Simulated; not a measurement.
# States layer by layer in B/Pd(111)

The density of states of B/Pd(111), projected onto the atoms of each layer (PBE, 6 × 6 k-points in the plane). Symbols along the top name the layers, the dashed line is the Fermi level. The brightest or darkest 1 % of values share one colour.

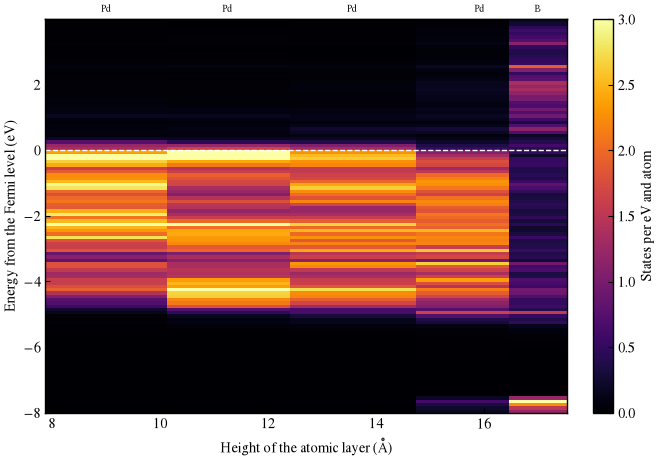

Within 1 eV of the Fermi level the Pd layer at 9.0 Å has the most states, 1.39 per eV and atom, and the B layer at 17.0 Å (one atom a cell, where full layers have four) the fewest, 0.49. There is one B atom to 26.2 Å² of surface. B sits on the upper face alone, in fcc hollows; whether it would rather sit elsewhere isn't told here. The lower face is bare.

Unless a measurement is named, the values are calculated.

The run (relaxation of atoms and DOS, PBE, BPd16, 17 atoms, k-mesh 6×6×1, cutoff 420 eV) took 2.5 min on 4 threads of Arm Neoverse V1, shared host.
